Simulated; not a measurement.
AlNH5OCl: several calculations on one system

Part 1: Relaxation

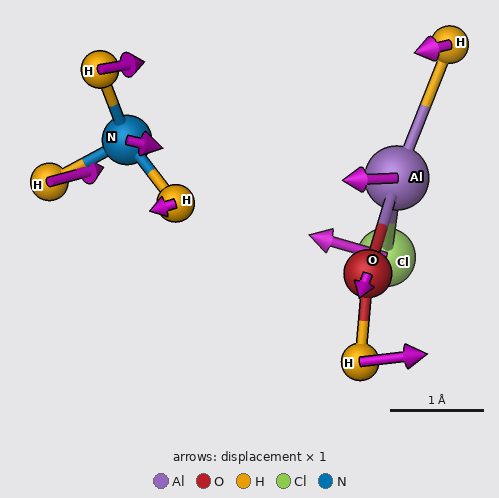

A relaxation of AlNH$_{5}$OCl. The starting structure is drawn; purple arrows show the displacements, at their true length. The two geometries are superimposed by the best rigid fit.

A ball-and-stick model, seen at a tilt.

The run was meant to prepare an end point of a later path (reaction) calculation, from a guessed geometry; whether the relaxed structure still is that end point isn't judged here.

These are results of RKS PBE0/def2-SVP, not measurements.

Input file:
```yaml
crystal:
  periodic: [false, false, false]
  atoms:
    - { symbol: Al, position_ang: [-0.042513, -0.39177, -0.010748] }
    - { symbol: O, position_ang: [-0.230892, -0.336931, 1.730936] }
    - { symbol: H, position_ang: [-1.086574, -0.499078, 2.137198] }
    - { symbol: H, position_ang: [1.38984, -0.575518, -0.615411] }
    - { symbol: Cl, position_ang: [-1.780966, -0.518151, -1.194495] }
    - { symbol: "N", position_ang: [0.168393, 2.537314, 0.979011] }
    - { symbol: H, position_ang: [1.048947, 3.0184, 1.143793] }
    - { symbol: H, position_ang: [-0.577701, 3.228379, 1.007709] }
    - { symbol: H, position_ang: [0.028665, 1.862855, 1.756306] }
basis:
  gaussian: { orbitals: def2-SVP }
hamiltonian:
  xc: pbe0
relax:
  f_tol: 0.03
  max_steps: 50
output:
  orbitals: {}
```

Command:
```bash
dft run input.yaml --threads 2 --pin off --max-ram 3072MiB --backend cpu --events-out ev --progress --plain --runs-dir out
```

Describe the change and its energy.

Answer. Over 14 accepted moves (15 points after the start) the energy falls by 107.1 kJ/mol. The largest force component goes from 1.1 to 0.02 eV/Å. The line search rejected the trial step at point 11 of the run, counted from 0. The atom that moves furthest after the best rigid fit is Cl5 (0.89 Å). By element the largest moves are Cl 0.89 Å, H 0.81 Å, Al 0.67 Å, N 0.43 Å, O 0.30 Å. Near-neighbour distances that change, for instance: Al1–N6 3.099 → 2.026 Å, Al1–Cl5 2.107 → 2.152 Å, Al1–H4 1.566 → 1.589 Å, Al1–O2 1.753 → 1.731 Å. New bonds form, among them: Al1–N6 (3.10 → 2.03 Å). Among the angles between lasting bonds that change: H4–Al1–Cl5 122.1° → 115.4°, Al1–O2–H3 120.7° → 125.3°. Among other motions, groups turn about Al1–O2 by about 70°. Cost: 39 s on 2 threads of Arm Neoverse V1, on a shared host, peak memory 0.17 GiB.

Limits of the set-up: the start holds two separate molecules, 2.2 Å apart at their closest, whose relative position is a soft coordinate and is computed without a dispersion correction.

Part 2: Relaxation

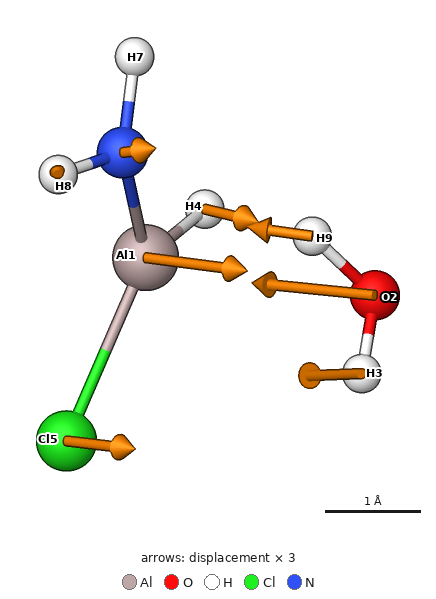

This is a relaxation of AlNH$_{5}$OCl. The starting structure is drawn; orange arrows show the displacements, 3 times their true length. The two geometries are superimposed by the best rigid fit.

A ball-and-stick model, seen from a free direction.

The run was meant to prepare an end point of a later path (reaction) calculation, from a guessed geometry; whether the relaxed structure still is that end point isn't judged here.

All numbers below come from RKS PBE0/def2-SVP.

Input
```yaml
crystal:
  periodic: [false, false, false]
  atoms:
    - { symbol: Al, position_ang: [0.136357, 0.557552, -0.381435] }
    - { symbol: O, position_ang: [-0.179607, -0.163134, 2.474991] }
    - { symbol: H, position_ang: [-1.12204, -0.326553, 2.610063] }
    - { symbol: H, position_ang: [1.445805, -0.216102, -0.764541] }
    - { symbol: Cl, position_ang: [-1.770939, -0.03929, -1.061877] }
    - { symbol: "N", position_ang: [0.154097, 2.182394, 0.542629] }
    - { symbol: H, position_ang: [1.016087, 2.699516, 0.703545] }
    - { symbol: H, position_ang: [-0.635245, 2.820556, 0.498379] }
    - { symbol: H, position_ang: [-0.127316, 0.810561, 2.312545] }
basis:
  gaussian: { orbitals: def2-SVP }
hamiltonian:
  xc: pbe0
relax:
  f_tol: 0.03
  max_steps: 50
```

Run as
```bash
dft run input.yaml --threads 2 --pin off --max-ram 3072MiB --backend cpu --events-out ev --progress --plain --runs-dir out
```

Describe the change and its energy.

Answer. The atom that moves furthest after the best rigid fit is O2 (0.53 Å). By element the largest moves are O 0.53 Å, Al 0.44 Å, H 0.44 Å, Cl 0.34 Å, N 0.16 Å. Near-neighbour distances that change, for instance: Al1–O2 2.963 → 1.988 Å, Al1–H9 2.719 → 2.134 Å, Al1–Cl5 2.111 → 2.142 Å, Al1–N6 1.869 → 1.840 Å. New bonds form, among them: Al1–O2 (2.96 → 1.99 Å). Bond angles that change, for instance: H3–O2–H9 104.0° → 108.6°, H4–Al1–Cl5 122.4° → 119.6°, H7–N6–H8 110.2° → 107.4°. After 10 geometry steps the energy has fallen by 0.733 eV. The largest force component goes from 1.3 to 0.014 eV/Å.

Limits of the set-up: the start holds two separate molecules, 2.3 Å apart at their closest, whose relative position is a soft coordinate and is computed without a dispersion correction.

Part 3: Path

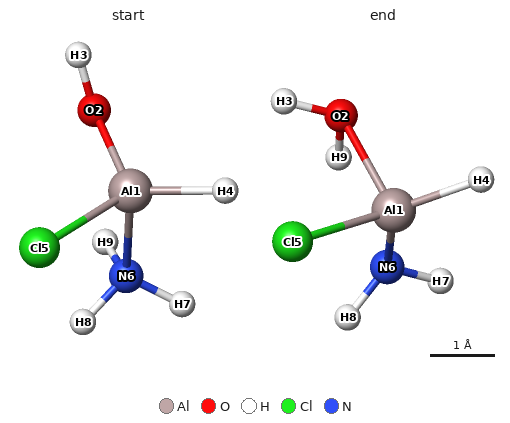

The two relaxed end points of a path for AlNH₅OCl. Style: ball-and-stick. Shown from a free direction.

All numbers below come from an electronic-structure code, RKS PBE0/def2-SVP.

Set-up: 7 movable images; climbing image; force threshold 0.05 eV/Å; iteration limit 60.

Start:
```xyz
9

Al   -0.0548    0.1835    0.3227
O    -0.4519   -0.3078    1.9344
H    -0.7487   -1.1818    2.1890
H     1.3360   -0.2314   -0.3244
Cl   -1.6956    0.3747   -1.0569
N     0.1307    2.1243    0.8725
H     1.0442    2.5496    0.7132
H    -0.5793    2.6919    0.4065
H    -0.0634    2.1224    1.8772
```

End:
```xyz
9

Al    0.1288    0.4658    0.0580
O    -0.2180   -0.0626    1.9430
H    -1.0995   -0.4176    2.1233
H     1.4393   -0.2594   -0.4409
Cl   -1.7577   -0.0321   -0.8262
N     0.1719    2.1777    0.7316
H     1.0453    2.6979    0.7692
H    -0.5612    2.8314    0.4653
H    -0.2317    0.9244    2.1109
```

> Predict the minimum-energy path and its barrier.

The energy climbs by 0.91 eV to image 6 and then falls by 0.04 eV, so the end point sits at +0.87 eV. A hydrogen atom shifts from one atom to another. Breaking: N6–H9 (1.02 → 1.47 at the top → 1.91 Å). Forming: O2–H9 (2.46 → 1.12 at the top → 1.00 Å). The band converged in 13 iterations. The largest component of the band force went from 14 to 0.041 eV/Å. The climbing image converged on the top of the path. Its vibrational analysis gives one imaginary mode (640i cm⁻¹), as a transition state must have.

Energies of the converged images:

| image | path (Å) | E (eV) |
| --- | --- | --- |
| 0 | 0.00 | 0.000 |
| 1 | 0.29 | 0.012 |
| 2 | 0.58 | 0.052 |
| 3 | 0.87 | 0.124 |
| 4 | 1.16 | 0.271 |
| 5 | 1.45 | 0.657 |
| 6 | 1.75 | 0.909 |
| 7 | 1.99 | 0.879 |
| 8 | 2.23 | 0.868 |

The geometry at the top of the path:

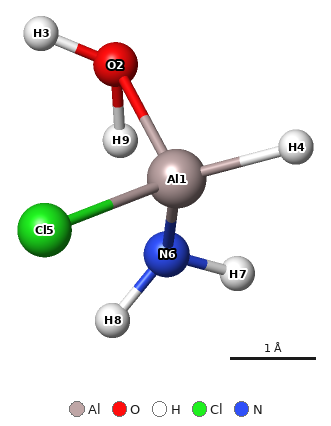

Cost: 3.2 min on 2 threads of Arm Neoverse V1, with other jobs on the host, peak memory 0.18 GiB.
